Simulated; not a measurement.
AgCl: single-point calculation

AgCl (Fm-3m, 2 atoms in the cell), set up with DFT, PBEsol, plane waves, PAW.

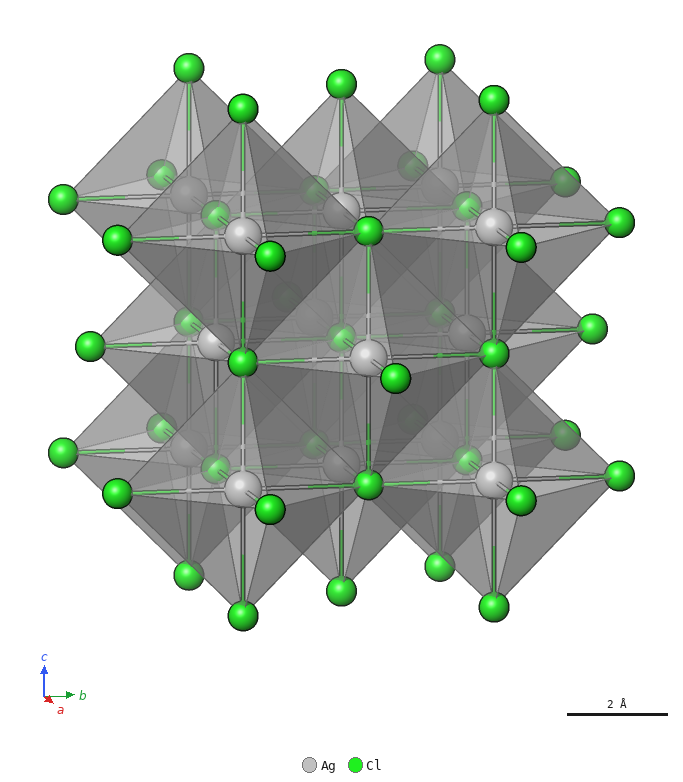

*The structure (polyhedral view of the cell 4 times as large as that of the calculation, set on its symmetry axes, seen slightly off an axis; polyhedra are completed across the faces of the cell). An atom can appear more than once, as a periodic image.*

Input
```yaml
crystal:
  lattice:
    - [0.0, 2.5800744232, 2.5800744232]
    - [2.5800744232, 0.0, 2.5800744232]
    - [2.5800744232, 2.5800744232, 0.0]
  atoms:
    - { symbol: Ag, position: [0.0, 0.0, 0.0] }
    - { symbol: Cl, position: [0.5, 0.5, 0.5] }
kpoints:
  mp_grid: { grid: [15, 15, 15], shift: [0.5, 0.5, 0.5] }
scf:
  occupations: { method: fermi_dirac, width: 0.08 }
hamiltonian:
  xc: pbesol
  pseudopotentials: { kind: paw, source: jth }
output:
  forces: true
  stress: true
  eigenvalues: true
  populations: true
```

Hardware: 1 thread of Arm Neoverse V1, 112 GiB of memory available, shared host.

Run as:
```bash
dft run input.yaml --threads 1 --pin off --max-ram 2048MiB --backend cpu --events-out ev --progress --plain --runs-dir out
```

Log
```
Error: inconsistent input (hamiltonian.pseudopotentials.source, hamiltonian.xc, hamiltonian.pseudopotentials.xc_functional): this build's library has no table of `source: jth` for `kind: paw` and the PBEsol files: it has one for `kind: paw` and the PBE files, or for `kind: paw` and the LDA files. Leave `source` out
```

Outcome

```csv
quantity,value
outcome,refused by the program
space group (tolerance 0.01 Å),Fm-3m (225)
```

Settings chosen away from the usual ones: hamiltonian.pseudopotentials = {"kind": "paw", "source": "jth"}, kpoints.mp_grid.shift = [0.5, 0.5, 0.5]. The program refused the input: “inconsistent input (hamiltonian.pseudopotentials.source, hamiltonian.xc, hamiltonian.pseudopotentials.xc_functional): this build's library has no table of `source: jth` for `kind: paw` and the PBEsol files: it has one for `kind: paw` and the PBE files, or for `kind: paw` and the LDA files. Leave `source` out”

Cost: the run behind this (2 atoms in its input) lasted 0.03 s of wall time on one thread of Arm Neoverse V1. The machine was shared, and the program was a development build.
